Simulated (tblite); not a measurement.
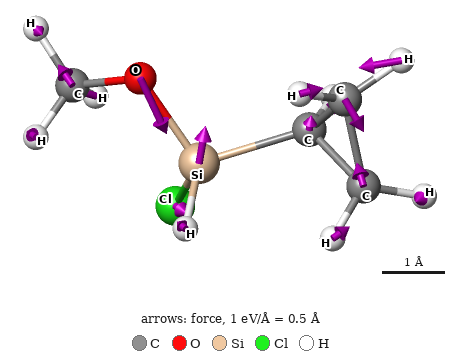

Starting geometry of C4H9ClOSi with the computed forces as purple arrows. Style: ball-and-stick. Shown at a tilt.

All numbers below come from GFN2-xTB geometry optimisation, gas phase (tblite 0.8.0). 

What follows when this structure is relaxed?

It isn't relaxed: the largest force vector, on the O atom, is 2.18 eV/Å. The final displacements have little in common with the starting forces (cosine between the two patterns 0.28). The atom that moves furthest after the best rigid fit is the Cl atom (1.21 Å). Largest moves by element: Cl 1.21 Å, H 1.14 Å, O 0.71 Å, C 0.52 Å, Si 0.20 Å. Near-neighbour distances that change, for instance: O–Si 1.701 → 1.619 Å, C–C 1.529 → 1.489 Å, C–H 1.119 → 1.080 Å, Cl–Si 2.064 → 2.029 Å. Among the angles between lasting bonds that change: C–O–Si 106.1° → 128.9°, C–C–H 110.7° → 118.5°, H–C–H 121.2° → 113.5°. Among other motions, torsion angles change about C–Si by about 65°, O–Si by about 30°. The energy falls by 79.1 kJ/mol in 160 geometry steps. Cost: 1.9 s on 1 thread of Arm Neoverse N1, with other jobs on the host.
